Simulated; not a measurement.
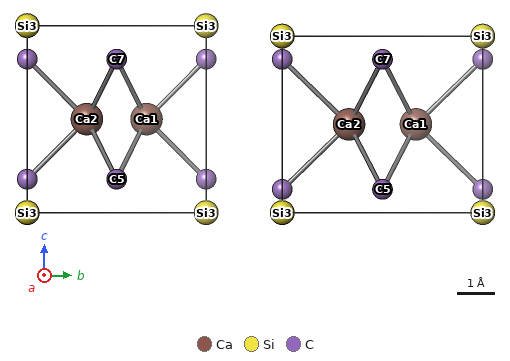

Two geometries of a crystal of Ca2SiC6 (a generated structure, set up in P6/mmm) (coarse preliminary run), drawn at one scale. One is the start of a relaxation, the other its converged end. A ball-and-stick model of the cell of the calculation, seen along the a axis.

All numbers below come from an electronic-structure code, DFT PBE, scalar-relativistic, plane waves, PAW. Set-up: plane-wave cutoff 420 eV; k-point mesh 6 × 6 × 4; occupations gaussian; smearing width 0.1 eV; no spin polarisation; cell and atoms relaxed; force threshold 0.04 eV/Å; at most 70 steps.

Which one is relaxed?

Answer. The right one is the relaxed one. The largest moves relative to the cell, 0.23 Å, are those of C atoms. Ca and Si stay in place. Cell: a = b 5.614 → 6.291 Å (+12.1 %), c 5.080 → 4.797 Å (−5.6 %). Volume +18.6 %. Among the contacts that change: C–C 1.818 → 1.265 Å, Ca–Ca 3.241 → 3.632 Å, C–Ca 2.299 → 2.533 Å. New near contacts form: C–C (1.82 → 1.27 Å). The space group stays P6/mmm (No. 191). Over 8 accepted moves (11 points after the start) the energy falls by 12.018 eV per cell of the calculation. The largest force component goes from 7.8 to 0.036 eV/Å. Pressure: −3.96 GPa at the start and 0.13 GPa at the end. The line search rejected the trial step at point 2 of the run, counted from 0. At 2 points the geometry stayed and the basis and grid were re-selected for the new cell (energy shift of 0.101 eV per cell of the calculation at most each time). The run took 83 s on 1 thread of Arm Neoverse V1, on a shared host, peak memory 0.44 GiB.
